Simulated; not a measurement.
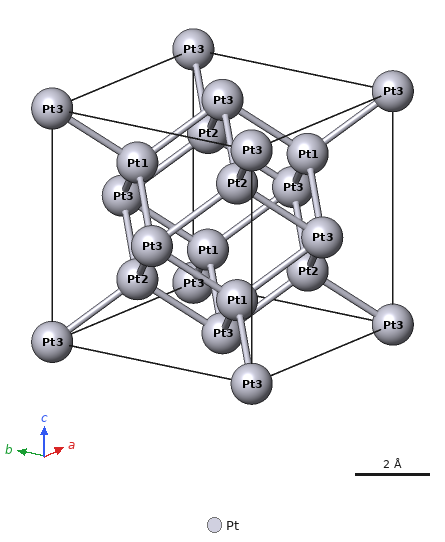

The input geometry (ball-and-stick view of the cell 4 times as large as that of the calculation, set on its symmetry axes, seen at an oblique angle; atoms are numbered from 1 in the order of the input). An atom can appear more than once, as a periodic image.

**Pt: single-point calculation**

Pt (Fm-3m, 3 atoms in the cell), computed with DFT PBE, scalar-relativistic, plane waves, PAW, no spin polarisation.

The structure was made by a generator, so it may or may not be a known phase. Figures and captions count atoms from 1; the log counts them from 0 in places.

## The input
```yaml
crystal:
  lattice:
    - [0.0, 3.33297893, 3.33297893]
    - [3.33297893, 0.0, 3.33297893]
    - [3.33297893, 3.33297893, 0.0]
  atoms:
    - { symbol: Pt, position: [0.25, 0.25, 0.25] }
    - { symbol: Pt, position: [0.75, 0.75, 0.75] }
    - { symbol: Pt, position: [0.0, 0.0, 0.0] }
basis:
  ecutwfc: 420
kpoints:
  mp_grid: { grid: [4, 4, 4] }
hamiltonian:
  xc: pbe
scf:
  occupations: { method: gaussian, width: 0.1 }
  lower_state_search: "off"
output:
  forces: true
  stress: true
  eigenvalues: true
```

Machine: 1 thread of Arm Neoverse N1, 54 GiB of memory available, shared host.

Command:
```bash
dft run input.yaml --threads 1 --pin off --max-ram 2560MiB --backend cpu --events-out ev --progress --plain --runs-dir out
```

## Output
```
Engine: dft, aarch64-unknown-linux-gnu
Pseudopotentials: kind: paw
Pseudopotential: Pt, paw, valence charge 18, recommended cutoff 420 eV (normal), Pt.paw
Functional definition: PBE
  parameter kappa = 0.804
  parameter beta = 0.06672455060314922
  exchange = pbe_x(kappa = kappa, mu = beta*pi^2/3)
  correlation = pbe_c(beta = beta)
Crystal: 3 atoms, lattice volume = 74.050 Å³
Basis set: ecut = 420 eV, 1459 PW (Γ), exchange–correlation on 64×64×64 points (8 copies of the dense FFT grid, shifted against one another)
Bands: 33, of which v1, the nominal top of the filled ones, is band 27 counted from 1 (26 counted from 0)
Symmetry: 48 space group operations
Space group: Fm-3m (ITA 225), of the structure as read, at distance tolerance 4.2e-5 Å
k-points: 8 of 64
Non-local potential: Pt, projectors of the file, l = 0: 3, l = 1: 2, l = 2: 2, l = 3: 1
PAW form: soft (Blöchl's): semilocal exchange-correlation on the pseudo side does not see the compensation charge
PAW one-centre angular grid: Pt, 590 points (default); XC on 64 Gauss nodes
Initial density: superposition of atomic densities (neutral atoms: chi_scale 0, normalization atom), corrected by the library's trained network
Initial wavefunctions: pseudopotential atomic-orbital guess
Functional: x = pbe(κ = 0.804, μ = 0.2195149727645171), c = pbe(β = 0.06672455060314922)
SCF iter   1: F=—  HF=-37565.933279 eV  |F-HF|=—  |Δ(HF+E_count)|=         —  Δρ=8.58e-3  dr2=2.70e-2  ethr=1.77e-3  ⟨swp⟩=5.1  Hψ=865  notcnv=0  defer=2
preconditioner: auto → LDOS  [metal: Δε(μ)=0.020 eV  Ē_g=6.078 eV  σ=0.100 eV  W_gap=0.11  n_scr=14 (ndim 8)  ℏωp=23.6 eV  f_vac=0.077  D(μ)=12.10/eV (n_scr^D=180)  β→1.0]
SCF iter   2: F=—  HF=-37565.933460 eV  |F-HF|=—  |Δ(HF+E_count)|=   1.81e-4  Δρ=2.92e-3  dr2=1.20e-2  ethr=5.00e-5  ⟨swp⟩=2.4  Hψ=424  notcnv=0  defer=4
SCF iter   3: F=—  HF=-37565.932962 eV  |F-HF|=—  |Δ(HF+E_count)|=   4.97e-4  Δρ=2.00e-3  dr2=6.11e-3  ethr=2.22e-5  ⟨swp⟩=1.0  Hψ=255  notcnv=0  defer=4
SCF iter   4: F=—  HF=-37565.932540 eV  |F-HF|=—  |Δ(HF+E_count)|=   4.22e-4  Δρ=1.11e-3  dr2=1.32e-3  ethr=1.13e-5  ⟨swp⟩=1.2  Hψ=271  notcnv=0  defer=4
SCF iter   5: F=—  HF=-37565.932341 eV  |F-HF|=—  |Δ(HF+E_count)|=   1.99e-4  Δρ=1.71e-4  dr2=4.04e-5  ethr=2.45e-6  ⟨swp⟩=2.6  Hψ=413  notcnv=0  defer=4
SCF iter   6: F=—  HF=-37565.932335 eV  |F-HF|=—  |Δ(HF+E_count)|=   5.34e-6  Δρ=3.88e-5  dr2=1.85e-6  ethr=7.48e-8  ⟨swp⟩=2.1  Hψ=363  notcnv=0  defer=4
SCF iter   7: F=-37565.932336 eV  HF=-37565.932336 eV  |F-HF|=3.44e-8  |Δ(HF+E_count)|=   4.18e-7  Δρ=8.82e-6  dr2=6.99e-8  ethr=1.85e-10  ⟨swp⟩=7.1  Hψ=1130  notcnv=0
SCF 1 converged in 7 iterations: F = -37565.932336 eV  dr2 = 6.99e-8
  greatest PAW one-centre occupation: 1.000 electrons in one spin orbital (limit 2), on the Pt atom at site 2 (counted from 0), in its partial waves of l = 0
```

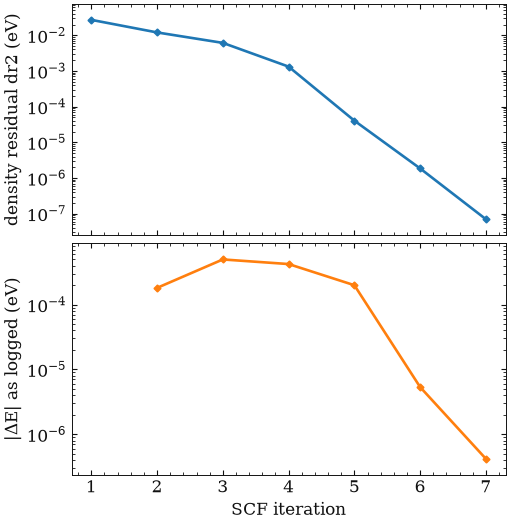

Convergence of the self-consistent field: density residual dr2 and size of the energy change against the SCF iteration. The residual falls at every step.

```
SCF converged after 7 iterations
Free energy (F): -37565.932336 eV
Harris-Foulkes:  -37565.932336 eV  (|F-HF|=3.44e-8)
Internal energy: -37565.871023 eV  (E = F + TS)
E sigma→0 (E₀):  -37565.901679 eV
Entropy (-TS):   -0.061313 eV (-20.438 meV/atom)
Fermi energy:    11.599374 eV
--- Per-component energies (eV) ---
  E_band       = -946.371912
  E_kinetic    = 1893.980602
  E_local      = -6771.152564  (includes V_loc(G=0)·N_el)
  E_nonlocal   = 603.027563
  E_hartree    = 2543.295097
  E_xc         = -774.404198
  E_vxc        = -893.386521  (∫ρ·V_xc dr)
  E_paw        = -28361.973612  (= ΣΔE_a)
  E_vpaw       = -865.452487  (= ΣTr[D̂ρ^β])
  E_aug_tail   = 0.000603  (compensation charges beyond the density's cutoff)
  E_ewald      = -6698.644514
  E_smearing   = -0.061313  (= −TS)
  E_closure    = -0.000000  (closes the sum)
  Σ components = -37565.932336   (vs F -37565.932336, Δ=0.00e0)
--- Forces (eV/Å), atoms counted from 1 ---
  atom   1  Pt    -0.00000000     0.00000000    -0.00000000
  atom   2  Pt     0.00000000    -0.00000000     0.00000000
  atom   3  Pt     0.00000000    -0.00000000     0.00000000
  max |Σ_I F_I| component: 2.78e-17 eV/Å
--- Stress (GPa, compression-positive) ---
      -23.721615       0.000000       0.000000
       -0.000000     -23.721615       0.000000
        0.000000      -0.000000     -23.721615
  P = ⅓ Tr σ = -23.7216 GPa (-237.216 kbar)
--- Band table (eV; the first three rows and the last of 8) ---
  k-point 0: bands = ["-86.1040", "-85.6121", "-85.6105", "-40.2858", "-40.2858", "-40.2858", "-39.8282", "-39.8282", "-39.8282", "-39.7982", "-39.7982", "-39.7982", "5.4203", "8.1396", "8.1396", "8.8334", "8.8334", "8.8334", "9.1002", "9.1002", "9.1002", "11.1159", "11.1159", "11.3591", "11.3591", "11.3591", "11.4972", "11.4972", "16.6434", "18.5455", "19.2656", "19.2656", "19.2656"]
  k-point 1: bands = ["-86.1039", "-85.6119", "-85.6108", "-40.2872", "-40.2872", "-40.2849", "-39.8237", "-39.8237", "-39.8204", "-39.8072", "-39.8013", "-39.8013", "6.1049", "8.4128", "8.4128", "8.4535", "8.6318", "8.6318", "9.4274", "9.4274", "9.4583", "10.6510", "10.7627", "10.7627", "11.1144", "11.1144", "11.6077", "11.6077", "14.4108", "17.5457", "18.3583", "18.3583", "19.6819"]
  k-point 2: bands = ["-86.1039", "-85.6114", "-85.6114", "-40.2885", "-40.2885", "-40.2838", "-39.8173", "-39.8170", "-39.8170", "-39.8119", "-39.8067", "-39.8067", "7.2051", "8.4052", "8.5002", "8.5002", "8.8662", "8.8662", "9.0495", "9.6846", "9.6846", "10.1739", "10.1739", "10.2899", "11.0617", "11.0617", "11.5744", "11.5744", "12.2885", "17.5927", "17.8924", "17.8924", "19.0256"]
  k-point 7: bands = ["-86.1038", "-85.6114", "-85.6114", "-40.2918", "-40.2852", "-40.2852", "-39.8315", "-39.8176", "-39.8103", "-39.8103", "-39.8029", "-39.8028", "7.8309", "7.8309", "7.9629", "8.6096", "8.6300", "9.5365", "9.5365", "9.6607", "9.8986", "9.8986", "10.5687", "10.6242", "11.3010", "11.3010", "11.9856", "12.2959", "12.7277", "12.7277", "13.4240", "20.2080", "20.2080"]
```

## Summary

| quantity | value |
| --- | --- |
| outcome | converged |
| space group (tolerance 0.01 Å) | Fm-3m (225) |
| electrons treated | 54 |
| free energy | −37565.9323 eV |
| Fermi energy | 11.599 eV |
| gap on the k-point mesh | none (metallic) |
| pressure | −23.72 GPa |
| largest force (length of the vector) | under 0.001 eV/Å |
| wall time | 2.3 s |
| peak memory | 0.29 GiB |

## Remarks

Spin–orbit coupling is left out, which matters for Pt. The cell is under a tension of 24 GPa at this level, so it is not at its equilibrium volume.
